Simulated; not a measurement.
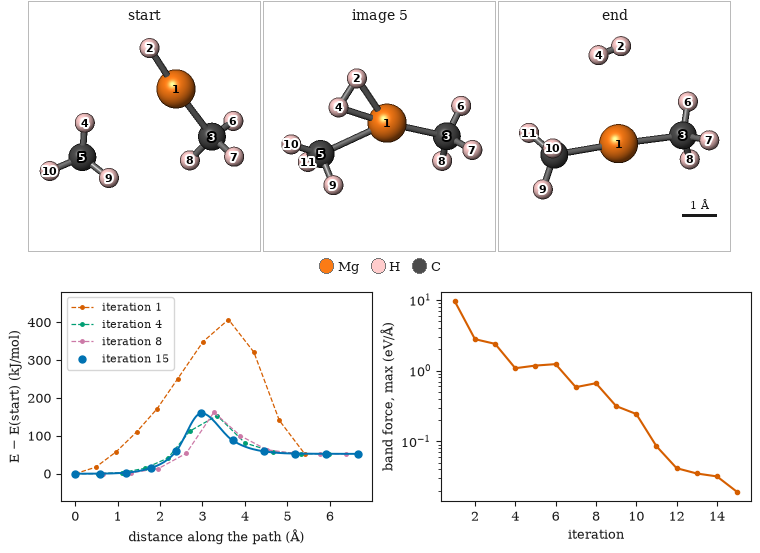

NEB run on C2H8Mg, made up at the start of CH4Mg and CH$_{4}$. Images are numbered from 0 (start) to 10 (end). The plot follows the band through its iterations. A ball-and-stick model, seen at a tilt.

Computed with an electronic-structure code, RKS B3LYP/def2-SVP. Settings: 9 movable images; climbing image; force threshold 0.03 eV/Å; iteration limit 60; starting path through a guess of the saddle point.

**Judge this run.**

The result is final at these settings. The band converged in 15 iterations. The largest component of the band force went from 9.6 to 0.019 eV/Å. The climbing image converged on the top of the path. Its vibrational analysis gives one imaginary mode (1345i cm⁻¹), as a transition state must have. The first iteration put the highest image at 407.4 kJ/mol. The highest point, image 5, lies 159.9 kJ/mol above the start and 107.4 kJ/mol above the end; the end is at +52.5 kJ/mol relative to the start.

Limits of the set-up: the start holds two separate molecules, 3.0 Å apart at their closest, whose relative position is a soft coordinate and is computed without a dispersion correction.

Wall time of the runs: B3LYP/def2-SVP vibrational analysis, 40 s; B3LYP/def2-SVP path search (11 atoms), 2 min. They ran on 2 threads of Intel Xeon 6975P-C (Granite Rapids). Each time covers all that its run computed. The hosts were shared, and the program was a development build.
